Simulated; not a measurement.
```yaml
crystal:
  lattice:
    - [5.67665, -1.72924, 0.05906]
    - [5.67665, 1.72924, 0.05906]
    - [-1.81693, 0.00000, 5.47938]
  atoms:
    - { symbol: Zn, position: [0.67401, 0.67355, 0.84151] }
    - { symbol: Zn, position: [0.67355, 0.67401, 0.34151] }
    - { symbol: Zn, position: [0.32599, 0.32645, 0.15849] }
    - { symbol: Zn, position: [0.32645, 0.32599, 0.65849] }
    - { symbol: B, position: [0.99999, 0.00001, 0.75000] }
    - { symbol: B, position: [0.00001, 0.99999, 0.25000] }
    - { symbol: B, position: [0.25543, 0.74545, 0.00025] }
    - { symbol: B, position: [0.25455, 0.74457, 0.49975] }
    - { symbol: B, position: [0.74457, 0.25455, 0.99975] }
    - { symbol: B, position: [0.74545, 0.25543, 0.50025] }
```

Space group C2/m (the run itself found C2/c); a generated structure, not necessarily the stable one; computed pressure about −2 GPa in this cell.

Level of theory: DFT r2SCAN, scalar-relativistic, plane waves, PAW.

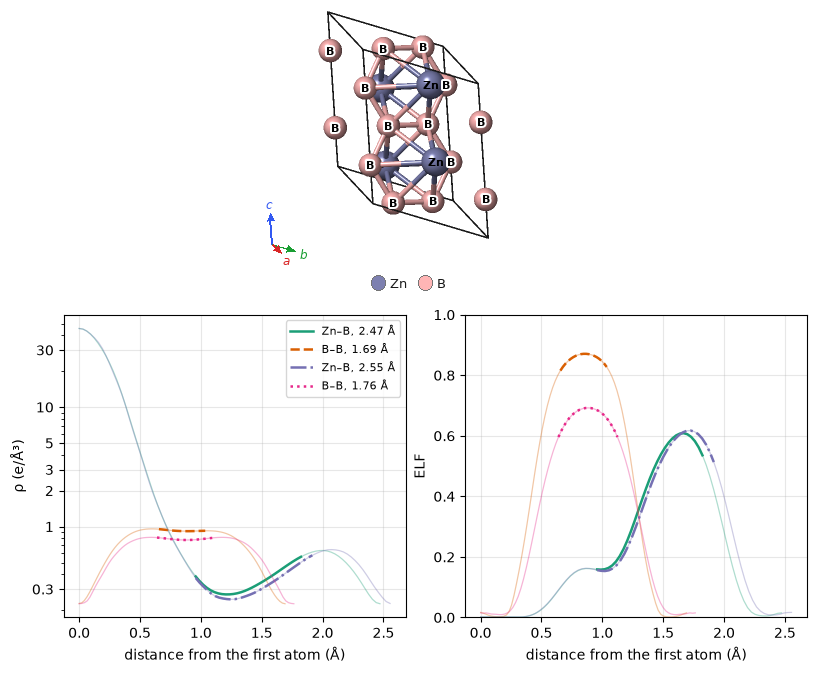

Zn₂B₃. Valence electron density and electron localisation function along straight lines between neighbouring atoms. Thin, pale parts lie inside the atomic spheres. The structure is drawn too.

Core electrons are frozen (PAW), and the valence fields are smoothed inside the atomic spheres.

Compare the contacts.

Answer. Zn–B (2.47 Å): the density is about 0.27 e/Å³ at the midpoint; the ELF peaks at about 0.60 in the valence shell of B, 0.8 Å from its nucleus, and is about 0.30 at the midpoint.
B–B (1.69 Å): ρ is about 0.92 e/Å³ halfway; the ELF peaks at about 0.85 between the atoms.
Zn–B (2.55 Å): the density is about 0.25 e/Å³ at the midpoint; the ELF peaks at about 0.60 in the valence shell of B, 0.8 Å from its nucleus, and drops to about 0.15 between the two atoms.
B–B (1.76 Å): the density is about 0.77 e/Å³ at the midpoint; the ELF peaks at about 0.70 between the atoms.

Cost: the r2SCAN single point behind this (10 atoms in its input) took 9.5 min (wall time) on one thread of Arm Neoverse V1, with a peak memory of 1.9 GiB. Command: `dft run input.yaml --threads 1 --pin off --max-ram 2560MiB --backend cpu --events-out ev --progress --plain --runs-dir out`. The host was shared, so the time is rough. The program was a development build.
